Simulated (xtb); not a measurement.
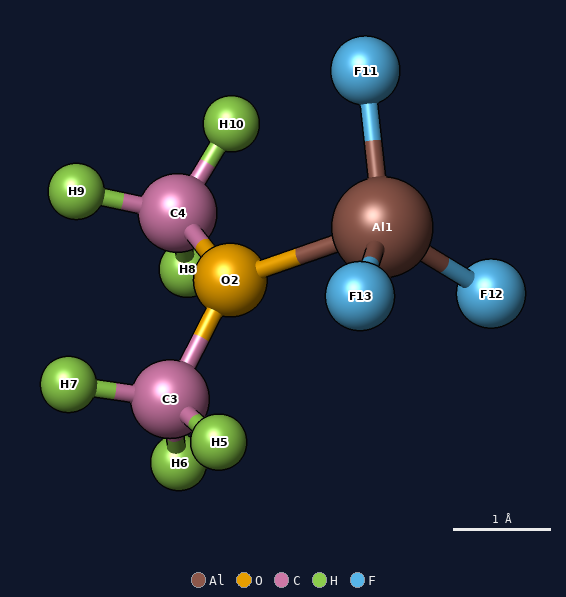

Figure 1. The starting structure (ball-and-stick view, seen at a tilt; atoms are numbered from 1 in the order of the input). Sticks mark near contacts. Bond lengths as drawn: Al–F 1.65 Å, Al–O 1.89 Å, C–H 1.09 Å and C–O 1.41 Å.

## Run report: C2H6AlF3O, geometry relaxation (part 1 of 5)

The run: geometry relaxation of C2H6AlF3O (Al(OMe2)F3). Method and program: GFN1-xTB (xtb 6.7.1).

The geometry comes from this level: GFN2-xTB.

What the program printed
```
* xtb version 6.7.1
   ID    Z sym.   atoms
    1   13 Al     1
    2    8 O      2
    3    6 C      3, 4
    4    1 H      5-10
    5    9 F      11-13

           -------------------------------------------------
          |                Calculation Setup                |
           -------------------------------------------------

          program call               : xtb geom.xyz -I input.inp --gfn 1 --ohess vtight
          coordinate file            : geom.xyz
          omp threads                :                     1

           -------------------------------------------------
          |                 G F N 1 - x T B                 |
           -------------------------------------------------

      * Hamiltonian:
        H0-scaling (s, p, d)           1.850000    2.250000    2.000000
        zeta-weighting                 0.000000
      * Dispersion:
        s8                             2.400000
        a1                             0.630000
        a2                             5.000000
        s9                             0.000000
      * Repulsion:
        kExp                           1.500000
        rExp                           1.000000
      * Coulomb:
        alpha                          2.000000
        third order                    atomic
        anisotropic                    false
      * Halogen bond correction:
        rad-scale                      1.300000
        damping                        0.440000

          ...................................................
          :                      SETUP                      :
          :.................................................:
          :  # basis functions                  46          :
          :  # atomic orbitals                  45          :
          :  # shells                           27          :
          :  # electrons                        44          :
          :  # halogen bonds                     0          :
          :  max. iterations                   250          :
          :  Hamiltonian                  GFN1-xTB          :
          :  restarted?                      false          :
          :  GBSA solvation                  false          :
          :  PC potential                    false          :
          :  electronic temp.          300.0000000     K    :
          :  accuracy                    1.0000000          :
          :  -> integral cutoff          0.2500000E+02      :
          :  -> integral neglect         0.1000000E-07      :
          :  -> SCF convergence          0.1000000E-05 Eh   :
          :  -> wf. convergence          0.2000000E-04 e    :
          :  Broyden damping             0.4000000          :
          :  net charge                          0          :
          :  unpaired electrons                  0          :
          ...................................................

 iter      E             dE          RMSdq      gap      omega  full diag
   1    -29.1974882 -0.291975E+02  0.691E+00    5.85       0.0  T
   2    -29.2360133 -0.385251E-01  0.405E+00    5.93       1.0  T
   3    -29.2355064  0.506816E-03  0.941E-01    6.13       1.0  T
   4    -29.2377658 -0.225939E-02  0.162E-01    5.88       1.0  T
   5    -29.2383457 -0.579876E-03  0.241E-02    5.99       1.2  T
   6    -29.2383493 -0.358213E-05  0.129E-02    5.98       2.2  T
   7    -29.2383505 -0.122934E-05  0.153E-03    5.99      18.1  T
   8    -29.2383505 -0.180475E-07  0.137E-04    5.99     201.8  T
   9    -29.2383505 -0.704823E-10  0.778E-05    5.99     356.4  T

   *** convergence criteria satisfied after 9 iterations ***

         #    Occupation            Energy/Eh            Energy/eV
      -------------------------------------------------------------
         1        2.0000           -0.8583712             -23.3575
       ...           ...                  ...                  ...
        16        2.0000           -0.4989949             -13.5783
        17        2.0000           -0.4941551             -13.4466
        18        2.0000           -0.4895190             -13.3205
        19        2.0000           -0.4857501             -13.2179
        20        2.0000           -0.4824780             -13.1289
        21        2.0000           -0.4806345             -13.0787
        22        2.0000           -0.4805277             -13.0758 (HOMO)
        23                         -0.2604901              -7.0883 (LUMO)
        24                         -0.1712874              -4.6610
        25                         -0.1694047              -4.6097
        26                         -0.1364107              -3.7119
        27                         -0.1091613              -2.9704
       ...                                ...                  ...
        45                          0.7121252              19.3779
      -------------------------------------------------------------
                  HL-Gap            0.2200376 Eh            5.9875 eV
             Fermi-level           -0.3705089 Eh          -10.0821 eV

 SCC (total)                   0 d,  0 h,  0 min,  0.016 sec
 SCC setup                      ...        0 min,  0.000 sec (  0.585%)
 Dispersion                     ...        0 min,  0.000 sec (  0.300%)
 classical contributions        ...        0 min,  0.000 sec (  0.132%)
 integral evaluation            ...        0 min,  0.003 sec ( 21.860%)
 iterations                     ...        0 min,  0.003 sec ( 20.289%)
 molecular gradient             ...        0 min,  0.009 sec ( 55.127%)
 printout                       ...        0 min,  0.000 sec (  1.623%)

         :::::::::::::::::::::::::::::::::::::::::::::::::::::
         ::                     SUMMARY                     ::
         :::::::::::::::::::::::::::::::::::::::::::::::::::::
         :: total energy             -29.101638360143 Eh    ::
         :: gradient norm              0.014256121531 Eh/a0 ::
         :: HOMO-LUMO gap              5.987527836419 eV    ::
         ::.................................................::
         :: SCC energy               -29.238350540506 Eh    ::
         :: -> electrostatic           0.107894909959 Eh    ::
         :: repulsion energy           0.140877140016 Eh    ::
         :: dispersion energy         -0.004164959653 Eh    ::
         :: halogen bond corr.         0.000000000000 Eh    ::
         :: add. restraining           0.000000000000 Eh    ::
         :: total charge               0.000000000000 e     ::
         :::::::::::::::::::::::::::::::::::::::::::::::::::::

      -----------------------------------------------------------
     |                   =====================                   |
     |                        A N C O P T                        |
     |                   =====================                   |
     |               Approximate Normal Coordinate               |
     |                Rational Function Optimizer                |
      -----------------------------------------------------------
      -----------------------------------------------------------
     |                   =====================                   |
     |                        A N C O P T                        |
     |                   =====================                   |
     |               Approximate Normal Coordinate               |
     |                Rational Function Optimizer                |
      -----------------------------------------------------------

          ...................................................
          :                      SETUP                      :
          :.................................................:
          :   optimization level         verytight          :
          :   max. optcycles                   260          :
          :   ANC micro-cycles                  20          :
          :   degrees of freedom                33          :
          :.................................................:
          :   RF solver                   davidson          :
          :   write xtbopt.log                true          :
          :   linear?                        false          :
          :   energy convergence         0.1000000E-06 Eh   :
          :   grad. convergence          0.2000000E-03 Eh/α :
          :   maxmium RF displ.          1.0000000          :
          :   Hlow (freq-cutoff)         0.1000000E-01      :
          :   Hmax (freq-cutoff)         5.0000000          :
          :   S6 in model hess.         20.0000000          :
          ...................................................

generating ANC from exact Hessian ...
Using Lindh-Hessian (1995)
 Shifting diagonal of input Hessian by    6.4513953544820327E-003
 Lowest  eigenvalues of input Hessian
    0.000000    0.000000    0.000000    0.000000    0.000000    0.000000
    0.010000    0.013950    0.015623    0.016591    0.021765    0.025194
    0.039114    0.043470    0.046799    0.082156    0.084543    0.084944
 Highest eigenvalues
    1.148627    1.168916    1.427569    1.575459    1.764571    1.823822

........................................................................
.............................. CYCLE    1 ..............................
........................................................................

 iter      E             dE          RMSdq      gap      omega  full diag
   1    -29.2383505 -0.292384E+02  0.101E-05    5.99       0.0  T
   2    -29.2383505 -0.571987E-12  0.206E-06    5.99   13495.5  T
   3    -29.2383505  0.106581E-13  0.596E-07    5.99   46560.1  T
     SCC iter.                  ...        0 min,  0.001 sec
     gradient                   ...        0 min,  0.006 sec
 * total energy  :   -29.1016384 Eh     change       -0.3902301E-10 Eh
   gradient norm :     0.0142560 Eh/α   predicted     0.0000000E+00 (-100.00%)
   displ. norm   :     0.1544144 α      lambda       -0.1226346E-02
   maximum displ.:     0.1274661 α      in ANC's #8, #6, #5, ...

........................................................................
.............................. CYCLE    2 ..............................
........................................................................

 iter      E             dE          RMSdq      gap      omega  full diag
   1    -29.2365119 -0.292365E+02  0.279E-02    5.98       0.0  T
   2    -29.2365227 -0.108009E-04  0.123E-02    5.99       2.3  T
   3    -29.2365232 -0.494507E-06  0.711E-03    5.99       3.9  T
   4    -29.2365232 -0.443162E-07  0.234E-03    5.99      11.8  T
   5    -29.2365232 -0.122913E-07  0.274E-04    5.99     101.2  T
   6    -29.2365232 -0.429942E-09  0.349E-05    5.99     794.0  T
   7    -29.2365232 -0.142357E-10  0.611E-06    5.99    4542.7  T
     SCC iter.                  ...        0 min,  0.002 sec
     gradient                   ...        0 min,  0.006 sec
 * total energy  :   -29.1025351 Eh     change       -0.8967722E-03 Eh
   gradient norm :     0.0076045 Eh/α   predicted    -0.6277935E-03 ( -29.99%)
   displ. norm   :     0.1506878 α      lambda       -0.5880201E-03
   maximum displ.:     0.1197860 α      in ANC's #8, #6, #5, ...

........................................................................
.............................. CYCLE    3 ..............................
........................................................................

 iter      E             dE          RMSdq      gap      omega  full diag
   1    -29.2355038 -0.292355E+02  0.283E-02    5.95       0.0  T
   2    -29.2355175 -0.136295E-04  0.993E-03    5.96       2.8  T
   3    -29.2355180 -0.543803E-06  0.578E-03    5.96       4.8  T
   4    -29.2355180 -0.371080E-07  0.251E-03    5.96      11.1  T
   5    -29.2355180 -0.692182E-08  0.192E-04    5.96     144.5  T
   6    -29.2355180 -0.161467E-09  0.300E-05    5.96     925.4  T
     SCC iter.                  ...        0 min,  0.002 sec
     gradient                   ...        0 min,  0.006 sec
 * total energy  :   -29.1028710 Eh     change       -0.3358952E-03 Eh
   gradient norm :     0.0046334 Eh/α   predicted    -0.3006844E-03 ( -10.48%)
   displ. norm   :     0.0351642 α      lambda       -0.4667996E-04
   maximum displ.:     0.0223288 α      in ANC's #8, #5, #6, ...

........................................................................
.............................. CYCLE    4 ..............................
........................................................................

 iter      E             dE          RMSdq      gap      omega  full diag
   1    -29.2358313 -0.292358E+02  0.707E-03    5.95       0.0  T
   2    -29.2358323 -0.101239E-05  0.164E-03    5.95      16.9  T
   3    -29.2358323 -0.408395E-07  0.894E-04    5.95      31.0  T
   4    -29.2358323 -0.397969E-08  0.442E-04    5.95      62.8  T
   5    -29.2358323 -0.286537E-09  0.663E-05    5.95     418.4  T
   6    -29.2358323 -0.226592E-10  0.314E-05    5.95     881.9  T
     SCC iter.                  ...        0 min,  0.002 sec
     gradient                   ...        0 min,  0.006 sec
 * total energy  :   -29.1029059 Eh     change       -0.3490678E-04 Eh
   gradient norm :     0.0037783 Eh/α   predicted    -0.2336765E-04 ( -33.06%)
   displ. norm   :     0.0377272 α      lambda       -0.4574539E-04
   maximum displ.:     0.0256929 α      in ANC's #5, #8, #2, ...

........................................................................
.............................. CYCLE    5 ..............................
........................................................................

 iter      E             dE          RMSdq      gap      omega  full diag
   1    -29.2363988 -0.292364E+02  0.819E-03    5.95       0.0  T
   2    -29.2364001 -0.125262E-05  0.234E-03    5.95      11.8  T
   3    -29.2364001 -0.644882E-07  0.131E-03    5.95      21.2  T
   4    -29.2364002 -0.103093E-07  0.509E-04    5.95      54.5  T
   5    -29.2364002 -0.583391E-09  0.150E-04    5.95     184.4  T
   6    -29.2364002 -0.787246E-10  0.446E-05    5.95     621.8  T
     SCC iter.                  ...        0 min,  0.002 sec
     gradient                   ...        0 min,  0.006 sec
 * total energy  :   -29.1029362 Eh     change       -0.3031224E-04 Eh
   gradient norm :     0.0021443 Eh/α   predicted    -0.2290560E-04 ( -24.43%)
   displ. norm   :     0.0212117 α      lambda       -0.1686358E-04
   maximum displ.:     0.0137442 α      in ANC's #5, #2, #19, ...
```

Time and hardware: the xtb run behind this (13 atoms in its input) needed 1.2 s (wall time) on one thread of Intel Xeon Platinum 8488C (Sapphire Rapids). The command was `xtb geom.xyz -I input.inp --gfn 1 --ohess vtight > run.log 2> xtb.err`. The host was shared with other jobs, which can slow a run.
